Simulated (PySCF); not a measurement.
# Solver options tried on IF3

Aim: find out which solver settings change the answer for IF3.

Method: each script names its method and basis; program: PySCF 2.14.0.

3 further runs of the same task are left out: 1 for a known fault of the program, 2 that didn't finish.

## (1) Starting geometry

IF3: 4 atoms, charge 0, spin multiplicity 1.

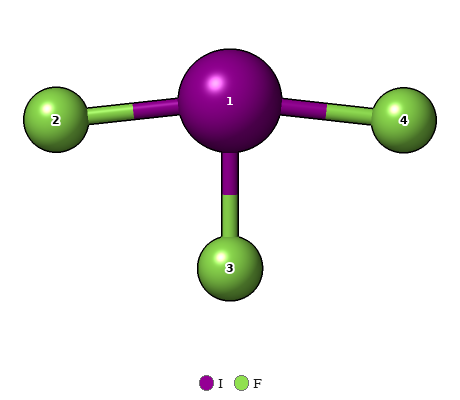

Start geometry, drawn with iodine purple, fluorine green; atoms are numbered from 1 in the order of the file.

## (2) The base run

input.py

```python
from pyscf import gto, dft

mol = gto.M(
    atom='I 0.1158 -0.2031 0; F 1.6806 0.934 0; F -0.8053 1.4122 0; F -1.6597 -0.9706 0',
    basis='lanl2dz',
    ecp={'I': 'lanl2dz'},
    charge=0,
    spin=0,
    verbose=3,
)
mf = dft.UKS(mol, xc='camb3lyp')
mf.kernel()
mf.dip_moment()
print('orbital energies (hartree):', [e[max(0, n-3):n+3].round(4) for e, n in zip(mf.mo_energy, mol.nelec)])
```

Launch:

```bash
$ OMP_NUM_THREADS=1 python input.py
```

Its log is not repeated here.

It gives: E(SCF) = -310.706230 Eh, μ = 3.11 D.

## (3) Level shift 0.3 hartree

Variant 1 changes level shift: none → 0.3 hartree.

input.py, as its differences from that of step 2:

```diff
@@ -11,2 +11,3 @@
 mf = dft.UKS(mol, xc='camb3lyp')
+mf.level_shift = 0.3
 mf.kernel()
```

Launch:

```bash
$ OMP_NUM_THREADS=1 python input.py
```

Log:

```text
converged SCF energy = -310.706230244342  <S^2> = 2.5484326e-10  2S+1 = 1
Dipole moment(X, Y, Z, Debye):  1.54103, -2.70279, -0.00000
orbital energies (hartree): [array([-0.474 , -0.442 , -0.3859, -0.1066, -0.031 ,  0.3559]), array([-0.474 , -0.442 , -0.3859, -0.1066, -0.031 ,  0.3559])]
```

Wall time 8.3 s (1 thread of Arm Neoverse N1, shared host).

Outcome: E(SCF) = -310.706230 Eh (no change), μ = 3.11 D.

## (4) DIIS space 12

Variant 2 changes DIIS space: default → 12.

input.py, as its differences from that of step 2:

```diff
@@ -11,2 +11,3 @@
 mf = dft.UKS(mol, xc='camb3lyp')
+mf.diis_space = 12
 mf.kernel()
```

Launch:

```bash
$ OMP_NUM_THREADS=1 python input.py
```

Log:

```text
converged SCF energy = -310.706230243827  <S^2> = 3.058922e-10  2S+1 = 1
Dipole moment(X, Y, Z, Debye):  1.54123, -2.70265, -0.00000
orbital energies (hartree): [array([-0.474 , -0.442 , -0.3859, -0.1066, -0.031 ,  0.3559]), array([-0.474 , -0.442 , -0.3859, -0.1065, -0.031 ,  0.3559])]
```

It took 6.4 s on 1 thread of Arm Neoverse N1, shared host.

This run: E(SCF) = -310.706230 Eh (no change), μ = 3.11 D.

## (5) All runs together

```csv
run,E(SCF) (hartree),from base (eV),SCF dipole (D)
base,-310.706230,0,3.11
level shift 0.3 hartree,-310.706230,0.0000,3.11
DIIS space 12,-310.706230,0.0000,3.11
```

Wall time on 1 thread of Arm Neoverse N1, shared host, start-up included: base 6.4 s; level shift 0.3 hartree 8.3 s; DIIS space 12 6.4 s.

In words: The SCF energy stays the same, to the digits that matter, with level shift 0.3 hartree or DIIS space 12.
